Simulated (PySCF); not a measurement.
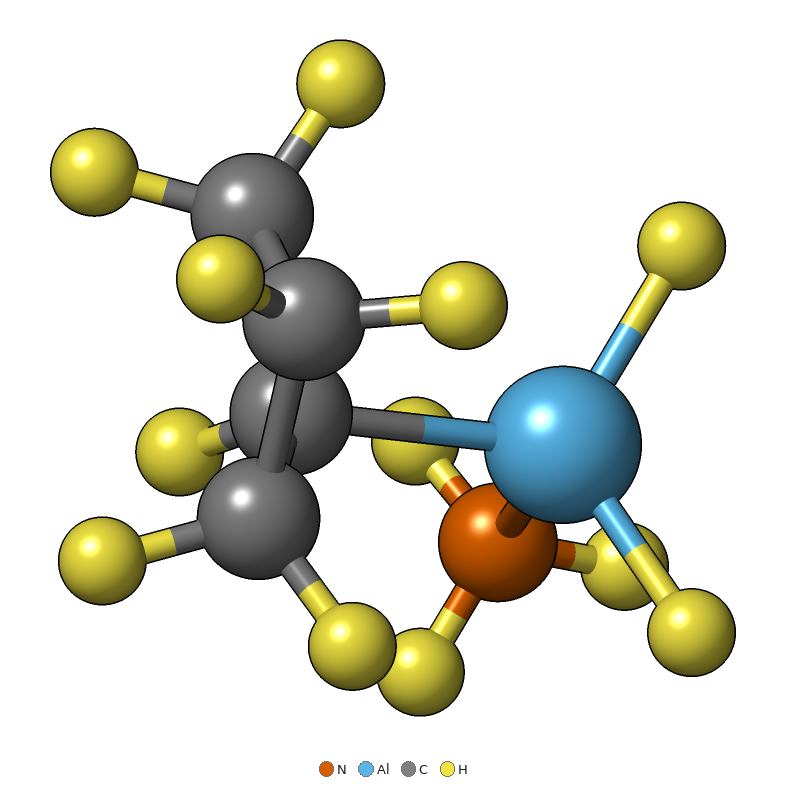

(Drawn from a calculation with PySCF.)

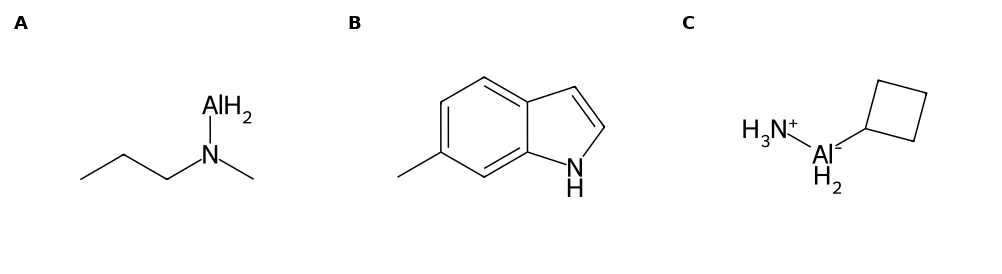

### Which structural formula matches the 3D model?

C, `[NH3+][AlH2-][CH]1CCC1`.

Cost: 3 timed runs behind this (inputs of 18 to 19 atoms) took 59 s to 2.6 min of wall time each, on one thread (processor not recorded).
